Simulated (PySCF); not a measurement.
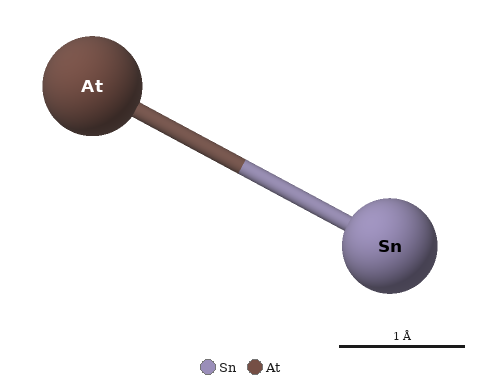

A diatomic species, drawn at its r2SCAN/cc-pVDZ(-PP) bond length. The species has charge +1 and is a spin singlet. Program: PySCF 2.14.0; Sn cc-pVDZ-PP with ECP28, At cc-pVDZ-PP with ECP60; scalar-relativistic core potentials.

Give the equilibrium distance, the harmonic wavenumber and the dissociation energy to ground-configuration atoms with B2PLYP/cc-pVDZ(-PP); CCSD(T)/cc-pVDZ(-PP); CCSD/cc-pVDZ(-PP); HF/cc-pVDZ(-PP); PBE/cc-pVDZ(-PP); PBE0/cc-pVDZ(-PP); SCS-MP2/cc-pVDZ(-PP); TPSS/cc-pVDZ(-PP); r2SCAN/cc-pVDZ(-PP).

The species is SnAt(+).

```json
{"level": "B2PLYP/cc-pVDZ(-PP)", "r_e (Å)": "2.715", "ω_e (cm⁻¹)": "204", "D_e (eV)": "3.20"}
{"level": "CCSD(T)/cc-pVDZ(-PP)", "r_e (Å)": "2.719", "ω_e (cm⁻¹)": "204", "D_e (eV)": "3.01"}
{"level": "CCSD/cc-pVDZ(-PP)", "r_e (Å)": "2.710", "ω_e (cm⁻¹)": "209", "D_e (eV)": "2.84"}
{"level": "HF/cc-pVDZ(-PP)", "r_e (Å)": "2.700", "ω_e (cm⁻¹)": "211", "D_e (eV)": "1.83"}
{"level": "PBE/cc-pVDZ(-PP)", "r_e (Å)": "2.723", "ω_e (cm⁻¹)": "199", "D_e (eV)": "3.63"}
{"level": "PBE0/cc-pVDZ(-PP)", "r_e (Å)": "2.693", "ω_e (cm⁻¹)": "209", "D_e (eV)": "3.33"}
{"level": "SCS-MP2/cc-pVDZ(-PP)", "r_e (Å)": "2.706", "ω_e (cm⁻¹)": "211", "D_e (eV)": "2.89"}
{"level": "TPSS/cc-pVDZ(-PP)", "r_e (Å)": "2.716", "ω_e (cm⁻¹)": "201", "D_e (eV)": "3.54"}
{"level": "r2SCAN/cc-pVDZ(-PP)", "r_e (Å)": "2.701", "ω_e (cm⁻¹)": "206", "D_e (eV)": "3.43"}
```

The run warned: large T1 diagnostic.
